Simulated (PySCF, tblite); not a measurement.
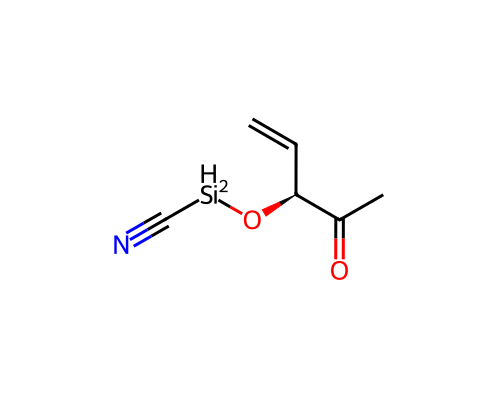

Write the SMILES.

C=C[C@H](O[SiH2]C#N)C(C)=O

What is the molecular formula?

C6H9NO2Si.

An optimisation with GFN2-xTB gave a structure of which point group?

C1.

More results for the same structure follow; atom numbers are the same in all pictures, views and colours differ. Computed geometry: GFN2-xTB optimisation. A GFN2-xTB frequency run at this geometry shows a minimum.

**Quadrupole coupling**

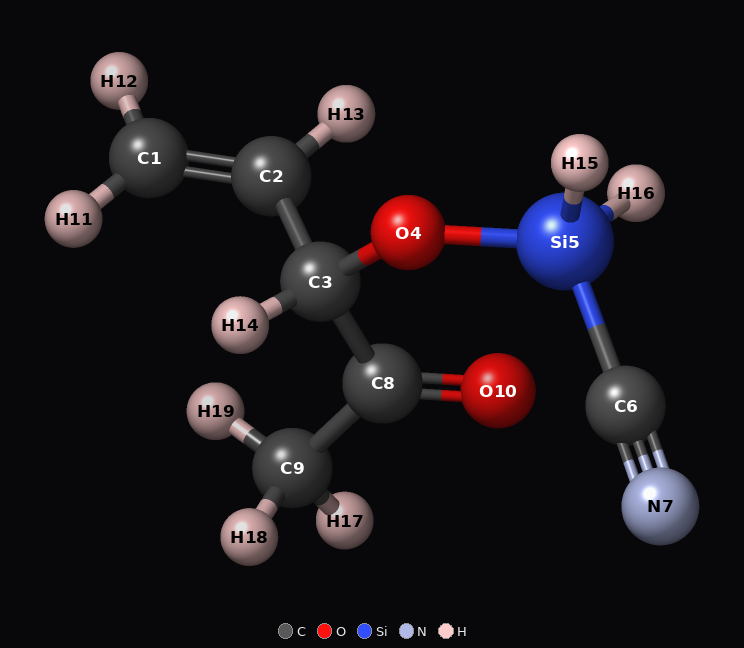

A GFN2-xTB frequency run at this geometry shows a minimum. Electric field gradients from the ground-state density, PBE0/pcSseg-1 (PySCF 2.14.0), non-relativistic apart from any core potentials.

Give the largest field-gradient component, the quadrupole coupling constant and the asymmetry for 17O at O4 (Q = −25.6 mb), 14N at N7 (Q = 20.44 mb), 17O at O10 (Q = −25.6 mb).

| atom | V_zz (a.u.) | e²qQ/h (MHz) | η |
| --- | --- | --- | --- |
| O4 | 1.703 | −10.24 | 0.31 |
| N7 | −1.140 | −5.47 | 0.12 |
| O10 | −1.718 | 10.33 | 0.47 |

**Charges**

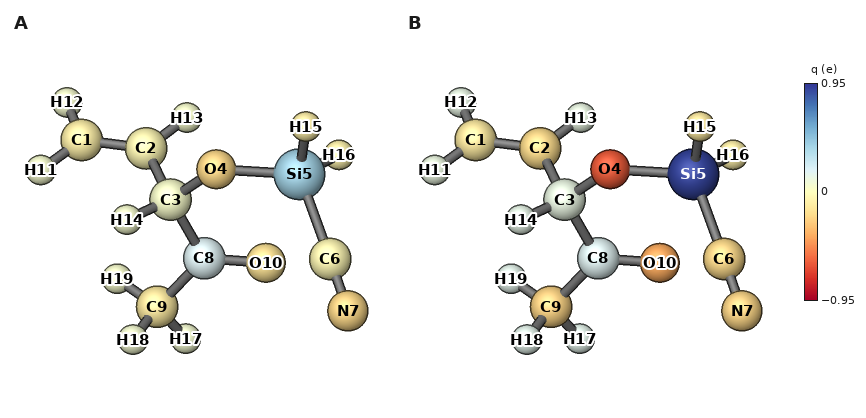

Atomic charges of one calculation by 2 schemes, on one colour scale. A GFN2-xTB frequency run at this geometry shows a minimum. Level of theory: PBE0/pcSseg-1 (PySCF 2.14.0).

The schemes are Hirshfeld, Mulliken. Which panel shows which?

A Hirshfeld, B Mulliken.

List the charges (e), one line for each set of equivalent atoms.

| atom | Hirshfeld | Mulliken |
| --- | --- | --- |
| C1 | −0.08 | −0.12 |
| C2 | −0.04 | −0.20 |
| C3 | 0.04 | 0.12 |
| O4 | −0.21 | −0.62 |
| Si5 | 0.40 | 0.90 |
| C6 | −0.04 | −0.20 |
| N7 | −0.21 | −0.22 |
| C8 | 0.18 | 0.17 |
| C9 | −0.12 | −0.22 |
| O10 | −0.16 | −0.38 |
| H11 | 0.05 | 0.12 |
| H12 | 0.06 | 0.13 |
| H13 | 0.05 | 0.12 |
| H14 | 0.06 | 0.14 |
| H15 | −0.08 | −0.12 |
| H16 | −0.07 | −0.09 |
| H17 | 0.06 | 0.15 |
| H18 | 0.07 | 0.15 |
| H19 | 0.05 | 0.15 |

**Electronic properties**

A GFN2-xTB frequency run at this geometry shows a minimum. Level of theory: PBE0/pcSseg-1, gas phase (PySCF 2.14.0).

What is the HOMO energy (Kohn–Sham orbital)?

−7.96 eV.

Give the LUMO energy (Kohn–Sham orbital) at this level.

−1.68 eV.

Estimate the dipole moment.

6.35 D.

**NMR shielding**

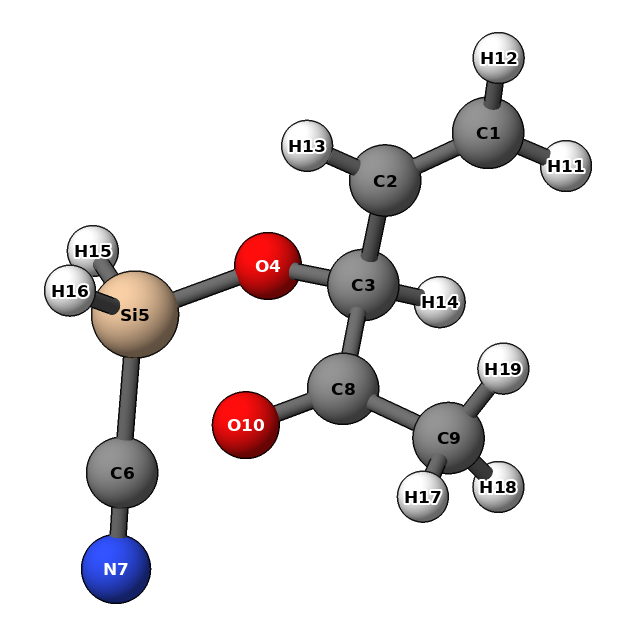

A GFN2-xTB frequency run at this geometry shows a minimum. Method: GIAO PBE0/pcSseg-1 NMR shielding, non-relativistic, gas phase (PySCF 2.14.0). Principal shieldings σ11 ≤ σ22 ≤ σ33, span Ω = σ33 − σ11, skew κ = 3(σiso − σ22)/Ω.

Give the shielding tensors of the Si atoms.

```csv
atom,σ11,σ22,σ33,σiso,Ω,κ
Si5,359.6,410.9,475.4,415.3,115.8,0.11
```

Shieldings and span in ppm.

Mulliken values depend strongly on the basis set and can even reverse the polarity of a bond. The geometry is semi-empirical. Around Si such bond lengths and angles can be off by a tenth of an ångström or more and by several degrees, and values that hang on the shape move with them.

Wall-clock with 19 atoms in the input: PBE0/pcSseg-1 NMR shielding in PySCF, 1.8 min, on one thread of Arm Neoverse N1. The hosts were shared with other jobs, which can slow a run.
